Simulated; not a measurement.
## linear La chain: period, moment and channels by functional

Wanted: the relaxed geometry and the open channels of the linear La chain, by several methods.

Method: DFT PBE, plane waves, PAW; relaxation of a chain's period, in the first sound run; inputs show where later runs differ.

**1. The structure**

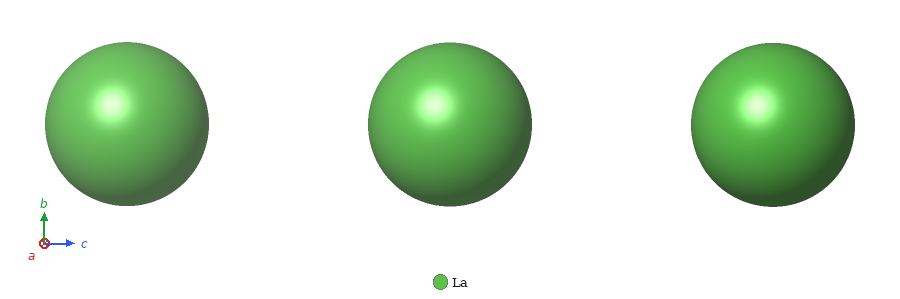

The cell as given, from the side, with the c axis across the page (lanthanum green). 1×1×2 cells are drawn. Some periodic images of atoms are drawn too.

The cell holds 1 atom: 1 La. Cell: a = 7.500 Å, b = 7.500 Å, c = 3.850 Å, α = 90.0°, β = 90.0°, γ = 90.0°. Vacuum lies along a and b. The structure's axis is c.

Coordinates:

```cif
data_structure
_symmetry_space_group_name_H-M 'P 1'
_symmetry_Int_Tables_number 1
_cell_length_a 7.5000
_cell_length_b 7.5000
_cell_length_c 3.8502
_cell_angle_alpha 90.000
_cell_angle_beta 90.000
_cell_angle_gamma 90.000
_cell_volume 216.57
loop_
_atom_site_label
_atom_site_type_symbol
_atom_site_fract_x
_atom_site_fract_y
_atom_site_fract_z
_atom_site_occupancy
La1 La 0.50000 0.50000 0.00000 1
```

**2. Relaxation of atoms and period, level PBE, cutoff 420 eV**

Band widths follow the bond lengths, so the chain is relaxed first. The atoms and the third cell vector are free; the box across stays fixed as vacuum. Moments are seeded so that a magnetic state can form if it lies lower. A Fermi-Dirac smearing is set since the result may be a metal. The pressure printed is a third of the stress's trace over the whole box, vacuum included; only the stress along the axis is relaxed.

Contents of input.yaml:

```yaml
crystal:
  lattice:
    - [7.5, 0.0, 0.0]
    - [0.0, 7.5, 0.0]
    - [0.0, 0.0, 3.8502]
  atoms:
    - { symbol: La, position: [0.5, 0.5, 0.0], spin: 1.0 }
magnetization:
  spin_polarized: true
kpoints:
  mp_grid: { grid: [1, 1, 21] }
scf:
  occupations: { method: fermi_dirac, width: 0.05 }
hamiltonian:
  xc: pbe
relax:
  cell: { fix: [a, b, alpha, beta, gamma] }
  max_steps: 60
```

The run is started by

```bash
$ dft run input.yaml --threads 4 --pin off --max-ram 8192MiB --backend cpu --events-out ev --progress --plain --runs-dir out
```

Numbers of over 12 decimals in the logs are rounded to 6 here.

What it wrote:

```text
Engine: dft, aarch64-unknown-linux-gnu
Pseudopotentials: kind: paw
Pseudopotential: La, paw, valence charge 11, recommended cutoff 420 eV (normal), La.paw
Functional definition: PBE
  parameter kappa = 0.804
  parameter beta = 0.066725
  exchange = pbe_x(kappa = kappa, mu = beta*pi^2/3)
  correlation = pbe_c(beta = beta)
Crystal: 1 atoms, lattice volume = 216.574 Å³
Basis set: ecut = 420 eV, 4229 PW (Γ), exchange–correlation on 108×108×54 points (8 copies of the dense FFT grid, shifted against one another)
Bands: 10, of which v1, the nominal top of the filled ones, is band 6 counted from 1 (5 counted from 0)
Symmetry: 16 space group operations
Space group: P4/mmm (ITA 123), of the structure as read, at distance tolerance 6.0e-5 Å
Magnetic group: BNS 123.339 (UNI 999), of the structure as read, at distance tolerance 6.0e-5 Å
k-points: 11 of 21
Non-local potential: La, projectors of the file, l = 0: 3, l = 1: 2, l = 2: 2, l = 3: 3
PAW form: soft (Blöchl's): semilocal exchange-correlation on the pseudo side does not see the compensation charge
PAW one-centre angular grid: La, 590 points (default); XC on 64 Gauss nodes
Initial density: superposition of atomic densities (neutral atoms: chi_scale 0, normalization atom)
Starting moments: Σ|m| = 1 μB on 1 of 1 site
Initial wavefunctions: pseudopotential atomic-orbital guess
Functional: x = pbe(κ = 0.804, μ = 0.219515), c = pbe(β = 0.066725)
SCF iter   1: F=—  HF=-6247.667289 eV  |F-HF|=—  |Δ(HF+E_count)|=         —  Δρ=2.03e-2 (↑2.03e-2 ↓5.27e-3)  dr2=2.91e0  dr2_m=1.69e-1  M=1.649 μB ∫|m|=1.649 μB  β_m=0.30  ethr=3.10e-3  ⟨swp⟩=4.4  Hψ=2580  notcnv=0
Mixer restart at iter 1: flushing history
automatic band count: the SCF goes on with 14 bands, as 10 were too few: the levels above may hold too much charge
preconditioner: auto → LDOS  [metal: Δε(μ)=0.002 eV  Ē_g=1.012 eV  σ=0.050 eV  W_gap=0.01  n_scr=10 (ndim 8)  ℏωp=4.4 eV  f_vac=0.356  D(μ)=10.18/eV (n_scr^D=86)]
spin=Collinear: LDOS preconditioning applied to the charge; magnetization (m = ρ↑ − ρ↓) channel mixes plain (no charge-response kernel on spin).
SCF iter   2: F=—  HF=-6247.507488 eV  |F-HF|=—  |Δ(HF+E_count)|=   1.60e-1  Δρ=1.08e-2 (↑1.08e-2 ↓4.30e-3)  dr2=1.39e0  dr2_m=3.14e-2  M=1.644 μB ∫|m|=1.644 μB  β_m=0.52  ethr=3.10e-3  ⟨swp⟩=1.8  Hψ=549  notcnv=0  defer=2
SCF iter   3: F=—  HF=-6247.407934 eV  |F-HF|=—  |Δ(HF+E_count)|=   9.96e-2  Δρ=3.41e-3 (↑3.27e-3 ↓3.41e-3)  dr2=1.79e-1  dr2_m=4.16e-3  M=1.783 μB ∫|m|=1.783 μB  β_m=0.59  ethr=3.10e-3  ⟨swp⟩=2.8  Hψ=697  notcnv=0  defer=3
SCF iter   4: F=—  HF=-6247.420992 eV  |F-HF|=—  |Δ(HF+E_count)|=         —  Δρ=2.77e-3 (↑2.77e-3 ↓2.31e-3)  dr2=8.77e-3  dr2_m=1.16e-2  M=1.831 μB ∫|m|=1.831 μB  β_m=0.59  ethr=1.63e-3  ⟨swp⟩=2.1  Hψ=523  notcnv=0  defer=1
Mixer restart at iter 4: flushing history
SCF iter   5: F=—  HF=-6247.428041 eV  |F-HF|=—  |Δ(HF+E_count)|=   7.05e-3  Δρ=1.51e-3 (↑1.51e-3 ↓1.13e-3)  dr2=3.18e-3  dr2_m=3.10e-3  M=1.853 μB ∫|m|=1.853 μB  β_m=0.79  ethr=7.98e-5  ⟨swp⟩=2.1  Hψ=500  notcnv=0
SCF iter   6: F=—  HF=-6247.432432 eV  |F-HF|=—  |Δ(HF+E_count)|=   4.39e-3  Δρ=5.05e-4 (↑5.05e-4 ↓1.39e-4)  dr2=1.00e-3  dr2_m=1.56e-4  M=1.896 μB ∫|m|=1.896 μB  β_m=0.81  ethr=2.89e-5  ⟨swp⟩=2.4  Hψ=625  notcnv=0
SCF iter   7: F=—  HF=-6247.432532 eV  |F-HF|=—  |Δ(HF+E_count)|=   1.00e-4  Δρ=1.76e-4 (↑1.76e-4 ↓9.20e-5)  dr2=2.44e-4  dr2_m=1.80e-5  M=1.896 μB ∫|m|=1.896 μB  β_m=0.90  ethr=9.11e-6  ⟨swp⟩=1.5  Hψ=333  notcnv=0
SCF iter   8: F=—  HF=-6247.432804 eV  |F-HF|=—  |Δ(HF+E_count)|=   2.72e-4  Δρ=7.53e-5 (↑7.53e-5 ↓2.57e-5)  dr2=2.36e-5  dr2_m=2.59e-6  M=1.907 μB ∫|m|=1.907 μB  β_m=0.93  ethr=2.21e-6  ⟨swp⟩=2.2  Hψ=548  notcnv=0
SCF iter   9: F=—  HF=-6247.432827 eV  |F-HF|=—  |Δ(HF+E_count)|=   2.34e-5  Δρ=4.03e-5 (↑4.03e-5 ↓2.14e-5)  dr2=3.11e-6  dr2_m=1.41e-6  M=1.909 μB ∫|m|=1.909 μB  β_m=0.96  ethr=2.14e-7  ⟨swp⟩=2.7  Hψ=472  notcnv=0
SCF iter  10: F=—  HF=-6247.432837 eV  |F-HF|=—  |Δ(HF+E_count)|=   9.85e-6  Δρ=1.97e-5 (↑1.97e-5 ↓9.38e-6)  dr2=8.48e-7  dr2_m=2.87e-7  M=1.909 μB ∫|m|=1.909 μB  β_m=0.98  ethr=2.83e-8  ⟨swp⟩=2.6  Hψ=514  notcnv=0
SCF iter  11: F=—  HF=-6247.432840 eV  |F-HF|=—  |Δ(HF+E_count)|=   2.93e-6  Δρ=7.06e-6 (↑7.06e-6 ↓4.67e-6)  dr2=9.98e-8  dr2_m=5.08e-8  M=1.910 μB ∫|m|=1.910 μB  β_m=0.99  ethr=7.71e-9  ⟨swp⟩=2.0  Hψ=478  notcnv=0
SCF iter  12: F=—  HF=-6247.432841 eV  |F-HF|=—  |Δ(HF+E_count)|=   6.89e-7  Δρ=1.94e-6 (↑1.94e-6 ↓9.38e-7)  dr2=9.89e-9  dr2_m=3.02e-9  M=1.911 μB ∫|m|=1.911 μB  β_m=1.00  ethr=9.07e-10  ⟨swp⟩=2.7  Hψ=547  notcnv=0
SCF iter  13: F=-6247.432841 eV  HF=-6247.432841 eV  |F-HF|=8.84e-10  |Δ(HF+E_count)|=   2.78e-8  Δρ=3.35e-7 (↑3.35e-7 ↓2.13e-7)  dr2=4.03e-10  dr2_m=8.58e-11  M=1.911 μB ∫|m|=1.911 μB  ethr=8.99e-11  ⟨swp⟩=2.1  Hψ=986  notcnv=0
SCF 1 converged in 13 iterations: F = -6247.432841 eV  dr2 = 4.03e-10
  greatest PAW one-centre occupation: 0.973 electrons in one spin orbital (limit 2), on the La atom at site 0 (counted from 0), in its partial waves of l = 0
relax step   1: F+E_penalty+E_count = -6247.43284071 eV  Δ(F+E_penalty+E_count) = +0.000e0 eV  max|allowed force component| = 0.000e0 eV/Å  Δτ_max = 0.0000 Å  P = -1.136 GPa  Ω = 216.574 Å³  fix = [a, b, alpha, beta, gamma]  reactions: a -0.608, b -0.608 GPa  (13 SCF iters, dr2 threshold 1.00e-7 eV, accepted)
Crystal: 1 atoms, lattice volume = 209.365 Å³
Basis set: ecut = 420 eV, 4109 PW (Γ), exchange–correlation on 108×108×54 points (8 copies of the dense FFT grid, shifted against one another)
Bands: 14, of which v1, the nominal top of the filled ones, is band 6 counted from 1 (5 counted from 0)
Initial density: handed on by an earlier stage of this run
Starting moments: Σ|m| = 1 μB on 1 of 1 site; this step starts from the density that it was given
Initial wavefunctions: those handed on with the density
iter 1 solved again at ethr=7.83e-5 eV; its pass at ethr=3.10e-3 eV (dr2=8.62e-3 eV) is discarded
SCF iter   1: F=—  HF=-6247.525580 eV  |F-HF|=—  |Δ(HF+E_count)|=         —  Δρ=9.39e-4 (↑9.39e-4 ↓4.09e-4)  dr2=9.05e-3  dr2_m=3.16e-4  M=1.923 μB ∫|m|=1.923 μB  β_m=0.30  ethr=7.83e-5  ⟨swp⟩=1.6  Hψ=2437  notcnv=0
preconditioner: auto → LDOS  [metal: Δε(μ)=0.037 eV  Ē_g=1.270 eV  σ=0.050 eV  W_gap=0.18  n_scr=8 (ndim 8)  ℏωp=4.4 eV  f_vac=0.292  D(μ)=3.63/eV (n_scr^D=14)]
spin=Collinear: LDOS preconditioning applied to the charge; magnetization (m = ρ↑ − ρ↓) channel mixes plain (no charge-response kernel on spin).
[...]
SCF iter   9: F=-6247.641733 eV  HF=-6247.641733 eV  |F-HF|=1.29e-8  |Δ(HF+E_count)|=   7.24e-7  Δρ=1.24e-6 (↑1.24e-6 ↓9.51e-7)  dr2=5.43e-9  dr2_m=1.23e-9  M=1.923 μB ∫|m|=1.923 μB  β_m=0.99  ethr=8.58e-10  ⟨swp⟩=3.0  Hψ=1161  notcnv=0
SCF iter  10: F=-6247.641733 eV  HF=-6247.641733 eV  |F-HF|=8.66e-10  |Δ(HF+E_count)|=   2.20e-8  Δρ=3.58e-7 (↑3.58e-7 ↓2.47e-7)  dr2=2.99e-10  dr2_m=1.03e-10  M=1.923 μB ∫|m|=1.923 μB  ethr=4.93e-11  ⟨swp⟩=2.0  Hψ=971  notcnv=0
SCF 3 converged in 10 iterations: F = -6247.641733 eV  dr2 = 2.99e-10
relax step   3: F+E_penalty+E_count = -6247.64173347 eV  Δ(F+E_penalty+E_count) = -1.149e-1 eV  max|allowed force component| = 0.000e0 eV/Å  Δτ_max = 0.0000 Å  P = -0.952 GPa  Ω = 198.807 Å³  energy of the carried Pulay correction = +5.995e-5 eV  fix = [a, b, alpha, beta, gamma]  reactions: a -0.660, b -0.660 GPa  (10 SCF iters, dr2 threshold 1.00e-7 eV, accepted)
[...]
relax step   4: F+E_penalty+E_count = -6247.81153494 eV  Δ(F+E_penalty+E_count) = -1.698e-1 eV  max|allowed force component| = 0.000e0 eV/Å  Δτ_max = 0.0000 Å  P = -1.173 GPa  Ω = 187.979 Å³  energy of the carried Pulay correction = +9.961e-5 eV  fix = [a, b, alpha, beta, gamma]  reactions: a -0.591, b -0.591 GPa  (14 SCF iters, dr2 threshold 1.00e-7 eV, accepted)
[...]
relax step   5: F+E_penalty+E_count = -6247.94391705 eV  Δ(F+E_penalty+E_count) = -1.324e-1 eV  max|allowed force component| = 0.000e0 eV/Å  Δτ_max = 0.0000 Å  P = -0.962 GPa  Ω = 177.421 Å³  energy of the carried Pulay correction = +1.408e-4 eV  fix = [a, b, alpha, beta, gamma]  reactions: a -0.636, b -0.636 GPa  (9 SCF iters, dr2 threshold 1.00e-7 eV, accepted)
[...]
relax step   6: F+E_penalty+E_count = -6248.00214378 eV  Δ(F+E_penalty+E_count) = -5.823e-2 eV  max|allowed force component| = 0.000e0 eV/Å  Δτ_max = 0.0000 Å  P = -0.422 GPa  Ω = 166.863 Å³  energy of the carried Pulay correction = +1.845e-4 eV  fix = [a, b, alpha, beta, gamma]  reactions: a -0.688, b -0.688 GPa  (10 SCF iters, dr2 threshold 1.00e-7 eV, accepted)
[...]
relax step   7: F+E_penalty+E_count = -6248.00227768 eV  Δ(F+E_penalty+E_count) = -1.339e-4 eV  max|allowed force component| = 0.000e0 eV/Å  Δτ_max = 0.0000 Å  P = -0.470 GPa  Ω = 167.529 Å³  energy of the carried Pulay correction = +1.817e-4 eV  fix = [a, b, alpha, beta, gamma]  reactions: a -0.684, b -0.684 GPa  (9 SCF iters, dr2 threshold 2.95e-8 eV, accepted)
Basis set: ecut = 420 eV, 3265 PW (Γ), exchange–correlation on 108×108×40 points (8 copies of the dense FFT grid, shifted against one another)
Initial wavefunctions: pseudopotential atomic-orbital guess (no wavefunctions were taken with the density)
iter 1 solved again at ethr=3.77e-7 eV; its pass at ethr=3.10e-3 eV (dr2=4.15e-5 eV) is discarded
SCF iter   1: F=—  HF=-6248.001943 eV  |F-HF|=—  |Δ(HF+E_count)|=         —  Δρ=2.54e-5 (↑2.54e-5 ↓2.54e-5)  dr2=5.67e-7  dr2_m=1.22e-12  M=-0.000 μB ∫|m|=0.000 μB  β_m=0.65  ethr=3.77e-7  ⟨swp⟩=3.5  Hψ=2432  notcnv=0
preconditioner: auto → LDOS  [metal: Δε(μ)=0.078 eV  Ē_g=1.773 eV  σ=0.050 eV  W_gap=0.33  n_scr=8 (ndim 8)  ℏωp=5.0 eV  f_vac=0.350  D(μ)=2.47/eV (n_scr^D=8)]
spin=Collinear: LDOS preconditioning applied to the charge; magnetization (m = ρ↑ − ρ↓) channel mixes plain (no charge-response kernel on spin).
SCF iter   2: F=—  HF=-6248.001945 eV  |F-HF|=—  |Δ(HF+E_count)|=   2.25e-6  Δρ=9.17e-6 (↑9.16e-6 ↓9.17e-6)  dr2=1.14e-7  dr2_m=6.39e-13  M=-0.000 μB ∫|m|=0.000 μB  β_m=0.59  ethr=5.16e-9  ⟨swp⟩=2.7  Hψ=450  notcnv=0
SCF iter   3: F=—  HF=-6248.001945 eV  |F-HF|=—  |Δ(HF+E_count)|=   4.41e-7  Δρ=1.79e-6 (↑1.79e-6 ↓1.79e-6)  dr2=1.13e-8  dr2_m=2.53e-13  M=-0.000 μB ∫|m|=0.000 μB  β_m=0.73  ethr=1.04e-9  ⟨swp⟩=2.6  Hψ=434  notcnv=0
SCF iter   4: F=—  HF=-6248.001945 eV  |F-HF|=—  |Δ(HF+E_count)|=   1.86e-8  Δρ=3.25e-7 (↑3.25e-7 ↓3.22e-7)  dr2=3.90e-10  dr2_m=8.01e-14  M=-0.000 μB ∫|m|=0.000 μB  β_m=0.87  ethr=1.03e-10  ⟨swp⟩=2.6  Hψ=450  notcnv=0
SCF iter   5: F=—  HF=-6248.001945 eV  |F-HF|=—  |Δ(HF+E_count)|=   9.72e-9  Δρ=5.15e-8 (↑5.14e-8 ↓5.15e-8)  dr2=1.12e-11  dr2_m=2.25e-14  M=-0.000 μB ∫|m|=0.000 μB  β_m=0.93  ethr=3.55e-12  ⟨swp⟩=2.5  Hψ=440  notcnv=0
SCF iter   6: F=-6248.001945 eV  HF=-6248.001945 eV  |F-HF|=0.00e0  |Δ(HF+E_count)|=  3.09e-11  Δρ=9.53e-9 (↑9.42e-9 ↓9.53e-9)  dr2=8.90e-13  dr2_m=4.17e-15  M=-0.000 μB ∫|m|=0.000 μB  ethr=1.00e-12  ⟨swp⟩=4.0  Hψ=1036  notcnv=0
the starting moments were not kept: the SCF closed with an absolute magnetisation of 3.4e-7 μB, where they sum to 1 μB in size (1 site). That is at most 0.1 of that sum. Measured as dr2_m measures the in/out step, that magnetisation stands 9.8e-15 eV from none, at or under the dr2_threshold of 1.0e-11 eV: it is no larger than a step whose dr2_m would equal this threshold.
SCF 8 converged in 6 iterations: F = -6248.001945 eV  dr2 = 8.90e-13
relax step   8: F+E_penalty+E_count = -6248.00194528 eV  Δ(F+E_penalty+E_count) = +3.324e-4 eV  max|allowed force component| = 0.000e0 eV/Å  Δτ_max = 0.0000 Å  P = -0.469 GPa  Ω = 167.529 Å³  fix = [a, b, alpha, beta, gamma]  reactions: a -0.683, b -0.683 GPa  stress off target by 4.15e-2 GPa on what of the cell is left free  SCF on the basis re-selected at this cell (its energy is not comparable with the rows above)  (6 SCF iters)
basis re-selected at this cell: Δ(F+E_penalty+E_count) = +3.324e-4 eV, ΔP = +0.001 GPa vs the last step (what re-selecting the basis moved, of the pressure what is left beyond the Pulay correction that the steps carried, after the strain that the cell walked since its last selection, with what the two solves' SCF thresholds leave and, on support functions, any second-order correction that the steps lacked; it is no measure of the basis error at this ecutwfc). The dense FFT grid was sized anew with the basis: this SCF ran on 54×54×20 points, the steps before it on 54×54×27, so part of this shift can come from that change (see relax.cell in the input reference). [rest of the remark cut]
SCF converged after 6 iterations
Magnetization: -0.0000 μB (5.5000 up, 5.5000 down)
Absolute magnetization: 0.0000 μB (∫|ρ↑−ρ↓|, with the PAW one-centre terms)
Spin contamination: 0.0000 ħ² per cell (⟨S²⟩ above its minimum at these occupations)
Per-site moments (μB) at R_I (Å): [(-1.4097405058482254e-7, 1.228546)]
Free energy (F): -6248.001945 eV
Harris-Foulkes:  -6248.001945 eV  (|F-HF|=0.00e0)
Internal energy: -6247.982123 eV  (E = F + TS)
E sigma→0 (E₀):  -6247.992034 eV
Entropy (-TS):   -0.019822 eV (-19.822 meV/atom)
Fermi energy:    0.129044 eV
--- Per-component energies (eV) ---
  E_band       = -169.093451
  E_kinetic    = 193.450269
  E_local      = -1127.648378  (includes V_loc(G=0)·N_el)
  E_nonlocal   = 95.130059
  E_hartree    = 439.015045
  E_xc         = -137.584977
  E_vxc        = -145.227010  (∫ρ·V_xc dr)
  E_paw        = -5416.131509  (= ΣΔE_a)
  E_vpaw       = -62.828504  (= ΣTr[D̂ρ^β])
  E_aug_tail   = -0.000000  (compensation charges beyond the density's cutoff)
  E_ewald      = -294.212631
  E_smearing   = -0.019822  (= −TS)
  E_closure    = -0.000000  (closes the sum)
  Σ components = -6248.001945   (vs F -6248.001945, Δ=0.00e0)
--- Forces (eV/Å), atoms counted from 1 ---
  atom   1  La     0.00000000     0.00000000     0.00000000
  max |Σ_I F_I| component: 9.47e-30 eV/Å
--- Stress (GPa, compression-positive) ---
       -0.683331       0.000000       0.000000
        0.000000      -0.683331       0.000000
        0.000000       0.000000      -0.041510
  P = ⅓ Tr σ = -0.4694 GPa (-4.694 kbar)
--- Relaxed structure (7 steps of the walk, 7 accepted, 1 SCFs on fresh bases) ---
  F+E_penalty+E_count = -6248.00194528 eV   max|allowed force component| = 0.000e0 eV/Å   (the final SCF, on the basis selected at the relaxed cell)
  cell:  # Å, volume = 167.5290 Å³
    - [7.5, 0.0, 0.0]
    - [0.0, 7.5, 0.0]
    - [0.0, 0.0, 2.978294]
  atoms:
    - { symbol: La, position: [0.5, 0.5, 0.0] }
```

Wall time 13 s (4 threads of Arm Neoverse V2, shared host); peak memory 0.48 GiB.

Step by step:

| step | energy less that of the first step (eV) | largest force component (eV/Å) | pressure (GPa) | volume (Å³) |
| --- | --- | --- | --- | --- |
| 1 | 0.0000 | 0.0000 | -1.14 | 216.57 |
| 2 | -0.0940 | 0.0000 | -1.07 | 209.37 |
| 3 | -0.2089 | 0.0000 | -0.95 | 198.81 |
| 4 | -0.3787 | 0.0000 | -1.17 | 187.98 |
| 5 | -0.5111 | 0.0000 | -0.96 | 177.42 |
| 6 | -0.5693 | 0.0000 | -0.42 | 166.86 |
| 7 | -0.5694 | 0.0000 | -0.47 | 167.53 |
| 8* | -0.5691 | 0.0000 | -0.47 | 167.53 |

Relaxation steps marked * repeat the geometry before them on a plane-wave basis chosen anew for their cell, so energy and pressure can jump there.

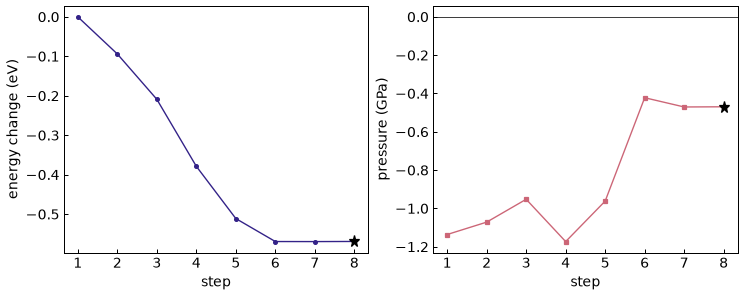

Energy and pressure along the relaxation. Stars mark steps on a basis chosen anew.

| cell as run | before | after | change |
| --- | --- | --- | --- |
| c (Å) | 3.850 | 2.978 | -22.6 % |

The relaxed structure:

```xyz
1
Lattice="7.5000 0.0000 0.0000 0.0000 7.5000 0.0000 0.0000 0.0000 2.9783" Properties=species:S:1:pos:R:3
La    3.7500    3.7500    0.0000
```

This step gave:

- energy at zero smearing: -6247.9920 eV
- cell length along the wire: 2.978 Å

The cell's length comes to 2.978 Å with no moment. That is -23 % against the start, more than a small adjustment.

The cell shrank by 22.6 % in its periodic edges.

(Part 1 of 3 ends here.)

[Logs are printed without paths, hosts, clocks, repeated set-up lines and the standing remarks that a program may print on its own settings, such as how far it seeks lower states.]

[Hosts, paths, dates, database ids (printed as entryN), source tags and the programs' standing remarks are cut or masked in the printed files.]
